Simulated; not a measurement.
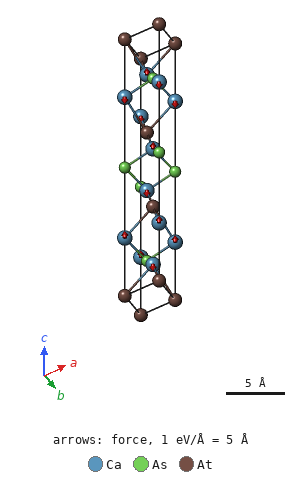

Starting geometry of solid Ca2AsAt (built on the Ca2AsI-type type) (coarse preliminary run) with the computed forces as red arrows. Style: ball-and-stick. Shown: the conventional cell (3 times the calculation's cell), from a free direction. Lengths and directions refer to the drawn axes.

Case: volume 35.866 Å^3/atom.

These are results of an electronic-structure code, DFT PBEsol, scalar-relativistic, plane waves, PAW, not measurements. (plane-wave cutoff 600 eV; k-point mesh 6 × 6 × 6; occupations gaussian; smearing width 0.05 eV; no spin polarisation; cell relaxed at fixed volume; force threshold 0.04 eV/Å; at most 40 steps)

### Is this structure relaxed? If not, where do the atoms go?

It isn't relaxed: the largest force vector, on Ca atoms, is 0.13 eV/Å. The atoms end up moving mostly along the starting forces (cosine between the two patterns 1.00). The energy falls by 1.5 meV per atom in 1 accepted move (2 points after the start). The largest force component goes from 0.13 to 0.039 eV/Å. The pressure goes from −3.29 to −3.54 GPa. At 1 point the geometry stayed and the basis and grid were re-selected for the new cell (energy shift of less than 0.05 meV per atom at most each time). The largest moves relative to the cell, 0.030 Å, are those of Ca atoms. As and At stay in place. The drawn cell changes at constant volume: a = b 4.510 → 4.525 Å (+0.3 %), c 24.435 → 24.272 Å (−0.7 %). Some distances before and after: At–Ca 3.704 → 3.676 Å, As–Ca 2.975 → 2.992 Å. The space group stays R-3m (No. 166). The run took about 120 core-seconds on a shared host.

Limits of the set-up: the cutoff lies below the recommended one.
